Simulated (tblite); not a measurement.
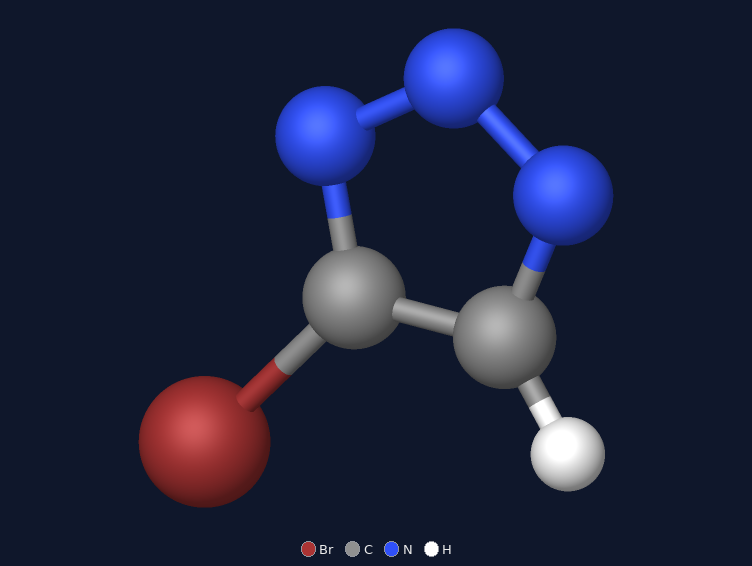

State: charge −1, singlet. The computed structure is the end point of a GFN2-xTB optimisation. A GFN2-xTB frequency run at this geometry shows a minimum.

Draw it as a skeletal formula.

SMILES: Brc1c[n-]nn1

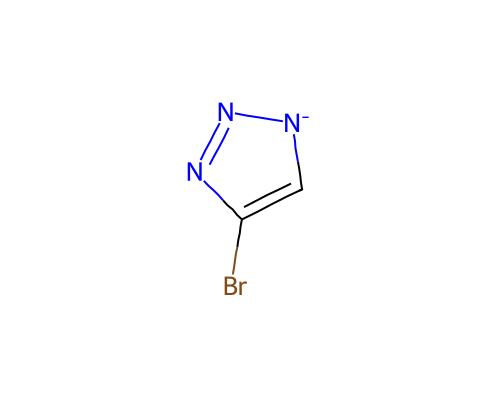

The GFN2-xTB harmonic vibrations run behind this (7 atoms in its input) took 0.14 s of wall time on one thread of Arm Neoverse V1, with a peak memory of 0.18 GiB. The host was shared, so the time is rough.
